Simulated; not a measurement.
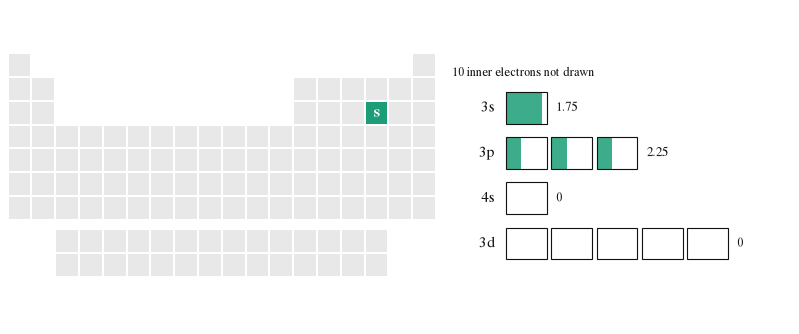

*Left, the place of sulfur in the periodic table; right, the outer shells as the input fills them: a box for each of the 2l + 1 orbitals, shaded by the share of the shell that is filled, with the electron count at the right.*

**Atomic calculation, with input and output: S²⁺**

The S²⁺ ion in the configuration [Ne] 3s1.75 3p2.25 (3s: 1 up, 0.75 down, 3p: 2.25 up, 0 down). Computed at this level: non-relativistic Kohn-Sham, PW91, spin-polarised, spherical densities, point nucleus (the in-house radial solver).

Input file:
```
Z 16
configuration [Ne] 3s1.75 3p2.25 4s0 3d0
relativity non-relativistic
functional pw91,pw91
spin polarised
nucleus point
```

Energies in input and log are in hartree, lengths in bohr.

The run was one of a batch that the task file lists, launched with:
```bash
python <driver script> task.json out
```

Log:
```
1s      1   1.0000         -89.12404424
2s      1   1.0000          -8.69112347
2p      1   3.0000          -6.71858721
3s      1   1.0000          -1.49783097
3p      1   2.2500          -1.08055996
4s      1   0.0000          -0.44995786
3d      1   0.0000          -0.52184161
1s      2   1.0000         -89.10739704
2s      2   1.0000          -8.67335991
2p      2   3.0000          -6.69561443
3s      2   0.7500          -1.36899756
3p      2   0.0000          -0.95761696
4s      2   0.0000          -0.40092265
3d      2   0.0000          -0.42650126
Etot -396.7909426067103
Ekin 396.3205720261934
Encl -931.4620343428865
Eh 163.26993965472224
Exc -24.919419944739516
err 3.0868464978274784e-09
it 13
```

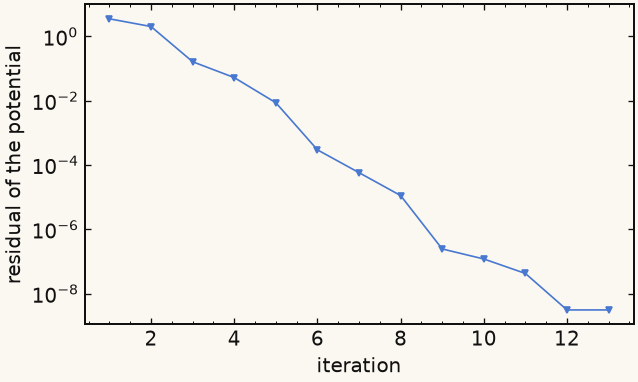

*Convergence: residual of the potential against the iteration.*

The residual falls almost steadily, with no more than small rises or pauses. It goes from 3.5 to 3.1×10⁻⁹ in 13 steps.

Slater integrals of the outer shells (hartree):

```csv
integral,value
"F0(3p,3p)",0.5166
"F2(3p,3p)",0.2641
"F0(3p,3s)",0.5422
"G1(3p,3s)",0.3627
"F0(3p,2p)",0.6993
"F2(3p,2p)",0.1224
"G0(3p,2p)",0.0499
"G2(3p,2p)",0.0497
```

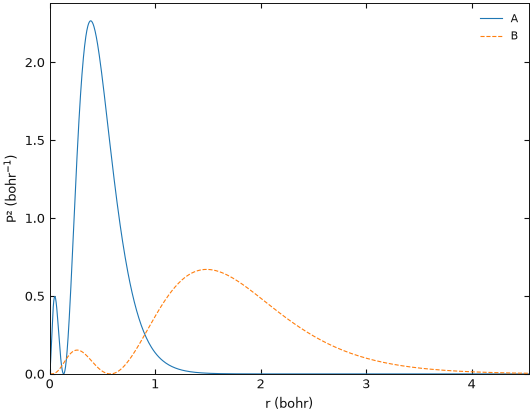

*The radial probability densities P² of 2s up and 3p up.*

A is 2s up; B is 3p up. 2s up: outer maximum at 0.390 bohr, ⟨r⟩ = 0.481 bohr, 1 node, eigenvalue −236.5 eV; 3p up: outer maximum at 1.49 bohr, ⟨r⟩ = 1.75 bohr, 1 node, eigenvalue −29.4 eV.

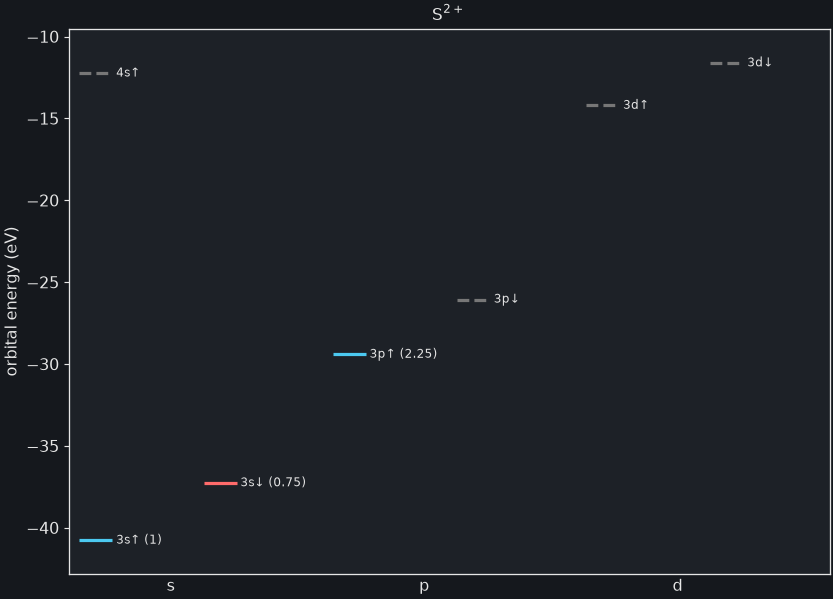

*The outer levels are drawn (occupations in brackets, up spins at the left of each column and down spins at the right, empty levels dashed).*

The highest occupied level is 3p up at −29.4 eV. From the top down the occupied levels run 3p up (−29.4 eV), 3s down (−37.3 eV), 3s up (−40.8 eV). The lowest empty level drawn is 3p down at −26.1 eV. The largest exchange splitting (down less up) among the shells drawn in both spins is that of 3s, 3.51 eV.

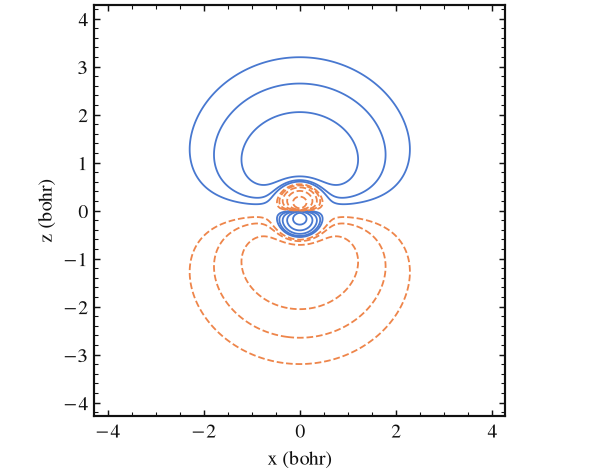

*One occupied orbital of up spin is shown. In the xz plane through the nucleus, contours of ψ are drawn, solid for positive and dashed for negative values, each about twice the one before. The radial function comes from the spherical calculation and is multiplied by a real spherical harmonic; the overall sign is chosen so that the largest lobe of P(r) is positive.*

It is 3p(z) of up spin. It has the nodal plane xy and 1 radial node, at r = 0.576 bohr. The outermost maximum of P² lies at 1.49 bohr, ⟨r⟩ = 1.75 bohr, 90 % of the charge lies within 2.65 bohr, and the eigenvalue is −29.4 eV, with 2.25 electrons in the shell for this spin.

Results in brief:

- outcome: converged
- total energy: −396.790943 hartree
- kinetic energy: 396.320572 hartree
- electron–nucleus energy: −931.462034 hartree
- Hartree energy: 163.269940 hartree
- exchange–correlation energy: −24.919420 hartree
- radius at density 0.001 e/bohr³: 3.39 bohr
- SCF iterations: 13
- hardware: 1 CPU thread, shared host

The run behind this took 0.12 s of wall time on one thread (processor not recorded).
